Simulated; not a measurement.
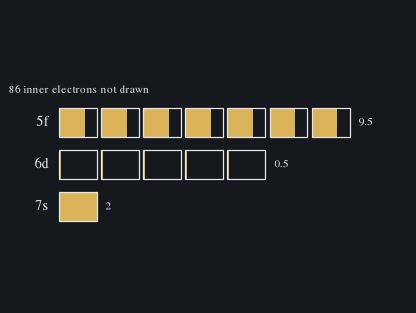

**Figure 1.** The outer shells as the input fills them: a box for each of the 2l + 1 orbitals, shaded by the share of the shell that is filled, with the electron count at the right.

## Run report: Cf, atomic calculation

- system: the neutral californium atom in the configuration [Rn] 5f9.5 6d0.5 7s2.
- method: scalar-relativistic Kohn-Sham, LDA (Slater exchange, Perdew-Wang correlation), spin-unpolarised, spherical densities, point nucleus (the in-house radial solver)

The input:
```
Z 98
configuration [Rn] 5f9.5 6d0.5 7s2
relativity scalar-relativistic
functional lda,pw
spin unpolarised
nucleus point
c 137.035999084
```

Energies in input and log are in hartree, lengths in bohr.

The program's output:
```
1s      1   2.0000       -4988.33827626
2s      1   2.0000        -956.07123034
2p      1   6.0000        -774.09485027
3s      1   2.0000        -246.22817101
3p      1   6.0000        -196.51992434
3d      1  10.0000        -157.83720561
4s      1   2.0000         -65.01831813
4p      1   6.0000         -48.84300845
4d      1  10.0000         -34.12857045
4f      1  14.0000         -19.04713130
5s      1   2.0000         -14.89973758
5p      1   6.0000          -9.73354385
5d      1  10.0000          -4.74277535
5f      1   9.5000          -0.23340391
6s      1   2.0000          -2.15063093
6p      1   6.0000          -0.95095112
6d      1   0.5000          -0.05488776
7s      1   2.0000          -0.16803871
Etot -32929.66299379452
Ekin 39984.76378439019
Encl -84536.00083467111
Eh 12135.897852213999
Exc -514.3237957275992
err 3.7443991190555676e-10
it 16
```

Orbitals:

| orbital | occupation | energy (eV) | ⟨r⟩ (bohr) | outer maximum (bohr) |
| --- | --- | --- | --- | --- |
| 1s | 2 | −135739.6 | 0.01237 | 0.00719 |
| 2s | 2 | −26016.0 | 0.05192 | 0.0436 |
| 2p | 6 | −21064.2 | 0.04937 | 0.0381 |
| 3s | 2 | −6700.2 | 0.1342 | 0.124 |
| 3p | 6 | −5347.6 | 0.1401 | 0.129 |
| 3d | 10 | −4295.0 | 0.1279 | 0.105 |
| 4s | 2 | −1769.2 | 0.2888 | 0.275 |
| 4p | 6 | −1329.1 | 0.3142 | 0.298 |
| 4d | 10 | −928.686 | 0.3249 | 0.300 |
| 4f | 14 | −518.299 | 0.3157 | 0.257 |
| 5s | 2 | −405.443 | 0.5882 | 0.562 |
| 5p | 6 | −264.863 | 0.6666 | 0.629 |
| 5d | 10 | −129.057 | 0.7723 | 0.704 |
| 6s | 2 | −58.522 | 1.294 | 1.18 |
| 6p | 6 | −25.877 | 1.644 | 1.44 |
| 5f | 9.5 | −6.351 | 1.173 | 0.869 |
| 7s | 2 | −4.573 | 3.776 | 3.17 |
| 6d | 0.5 | −1.494 | 3.421 | 2.29 |

Slater integrals of the outer shells (hartree):

```tsv
integral	value
F0(6d,6d)	0.2694
F2(6d,6d)	0.1306
F4(6d,6d)	0.0831
F0(6d,7s)	0.2501
G2(6d,7s)	0.1073
F0(6d,5f)	0.3582
F2(6d,5f)	0.0942
F4(6d,5f)	0.0466
G1(6d,5f)	0.0525
G3(6d,5f)	0.0375
G5(6d,5f)	0.0277
F0(6d,6p)	0.3449
F2(6d,6p)	0.1374
G1(6d,6p)	0.1370
G3(6d,6p)	0.0843
F0(7s,7s)	0.2392
F0(7s,5f)	0.3056
G3(7s,5f)	0.0160
F0(7s,6p)	0.2971
G1(7s,6p)	0.0287
```

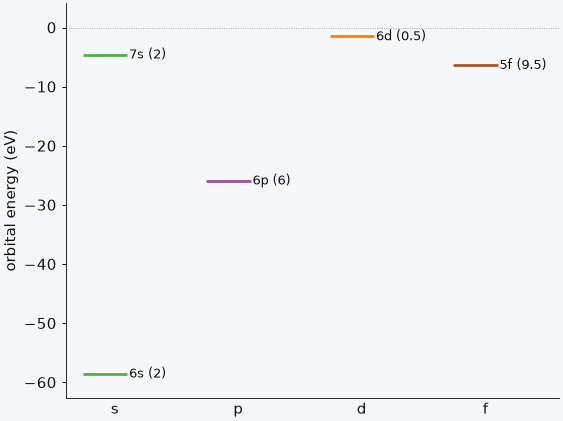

**Figure 2.** The outer levels are drawn by angular momentum (occupations in brackets). The highest occupied level is 6d at −1.49 eV. The highest 4 occupied levels, from the top down, are 6d (−1.49 eV), 7s (−4.57 eV), 5f (−6.35 eV), 6p (−25.9 eV). The open 5f shell lies under a filled one.

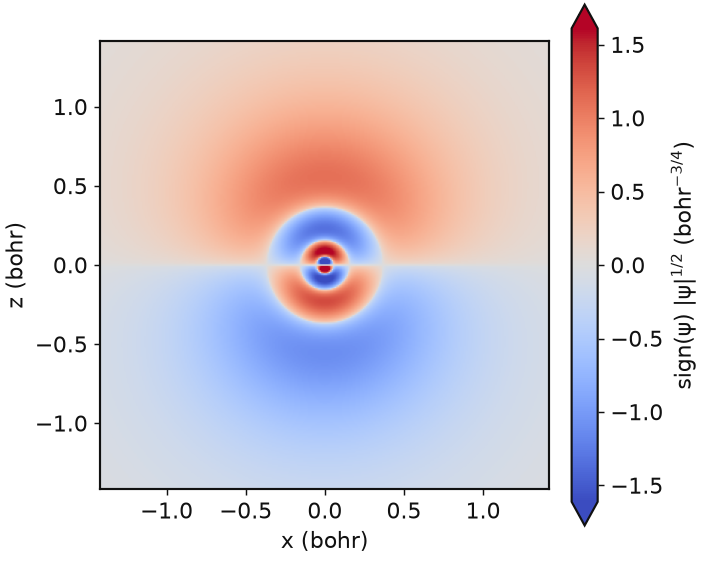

**Figure 3.** One occupied orbital is shown. In the xz plane through the nucleus, the colour gives the signed square root of ψ. The radial function comes from the spherical calculation and is multiplied by a real spherical harmonic; the overall sign is chosen so that the largest lobe of P(r) is positive; at the scalar-relativistic level it is the large component. It is 5p(z). It has the nodal plane xy and 3 radial nodes, at r = 0.0548, 0.157 and 0.368 bohr. The outermost maximum of P² lies at 0.629 bohr, ⟨r⟩ = 0.667 bohr, 90 % of the charge lies within 0.947 bohr, and the eigenvalue is −264.9 eV, with 6 electrons in the shell.

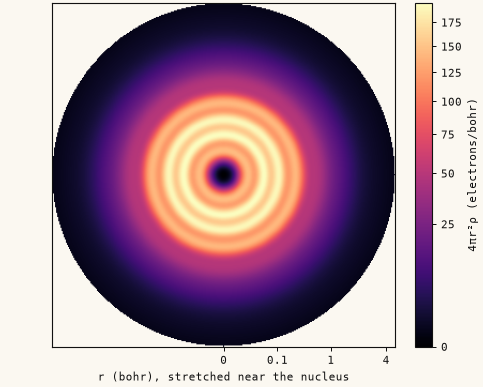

**Figure 4.** The radial density 4πr²ρ as a disc about the nucleus, with the radius drawn as r to the power 0.3. There are 4 maxima, at r = 0.00747, 0.0385, 0.109 and 0.263 bohr, parted by minima at 0.0156, 0.0680 and 0.189 bohr, inside which lie 1.8, 10.7 and 30.2 electrons. The configuration has 7 principal shells, so not every shell has a maximum of its own.

Key numbers:

```
                       quantity                      value
                        outcome                  converged
                   total energy        −32929.6630 hartree
                 kinetic energy         39984.7638 hartree
        electron–nucleus energy        −84536.0008 hartree
                 Hartree energy         12135.8979 hartree
    exchange–correlation energy        −514.323796 hartree
radius at density 0.001 e/bohr³                  5.11 bohr
                 SCF iterations                         16
                       hardware  1 CPU thread, shared host
```

Timing: the run behind this took 0.32 s on one thread (processor not recorded).
